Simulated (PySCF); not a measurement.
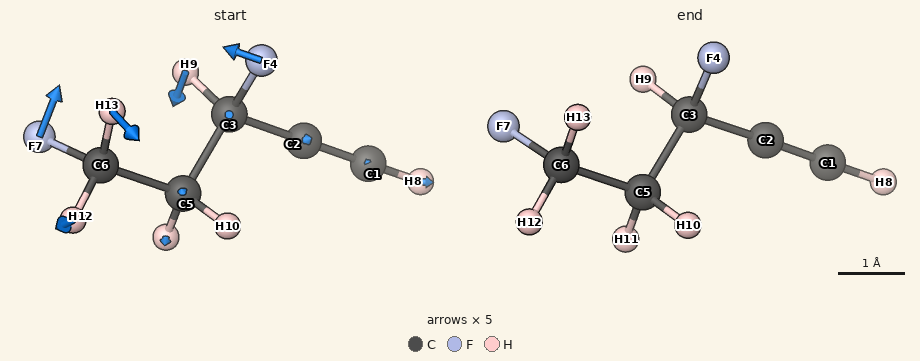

The structure of C$_{5}$H$_{6}$F$_{2}$ before (left) and after (right) a relaxation, at one scale. The blue arrows give the displacements, 5 times their true length.

Style: ball-and-stick. Shown at a tilt.

The start comes from GFN2-xTB. Its atoms were then displaced at random by about 0.01 Å.

Method: PBE0-D3(BJ)/def2-SVP geometry optimisation, gas phase (PySCF 2.14.0, density-fitted response routines). 

Summarise the run.

F7 moves most after the best rigid fit: 0.18 Å. By element the largest moves are F 0.18 Å, H 0.16 Å, C 0.04 Å. Some distances before and after: C1–H8 1.033 → 1.075 Å, C5–H11 1.070 → 1.101 Å, C5–C6 1.530 → 1.510 Å, C1–C2 1.228 → 1.210 Å. Bond angles that change, for instance: C5–C3–H9 112.7° → 109.0°, C2–C3–F4 107.3° → 110.1°, C2–C1–H8 176.6° → 179.4°. After 11 geometry steps the energy has fallen by 14.5 kJ/mol. Cost: 80 s on 1 thread of Arm Neoverse V1 (shared host).
